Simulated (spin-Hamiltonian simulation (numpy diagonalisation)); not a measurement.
# Zero-field µSR signal of a muon near ¹H

Without an applied field, a muon's spin precesses in the fields of nearby nuclear moments. The curve is computed for a muon at rest with two ¹H nuclei on opposite sides at 1.28 and 1.90 Å, averaged over a powder.

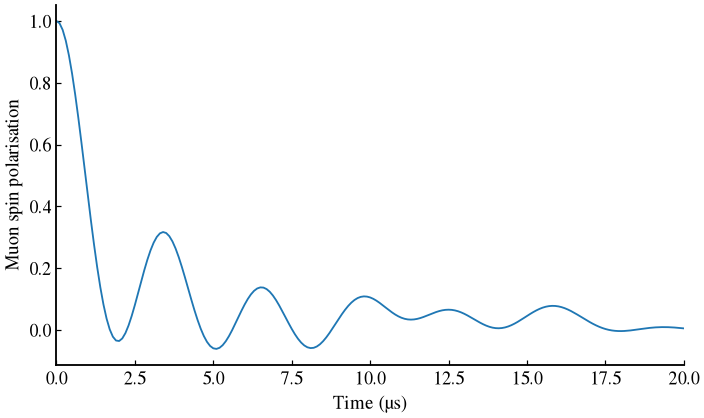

The polarisation first falls to −0.04 at 2.0 µs. Several frequencies overlap in the signal; the strongest parts are near 0.31 and 0.07 MHz. They scale with the dipolar frequency (μ₀/4π) h γ_μ γ_n / r³, 0.182 MHz for the nearest ¹H nucleus, and so with 1/r³: the signal measures the distance to them. For this arrangement of nuclei a share of 0.21 doesn't oscillate. The whole curve is multiplied by a slow Gaussian damping (0.14 µs⁻¹) that stands for all other nuclei, so it tends to zero at long times.
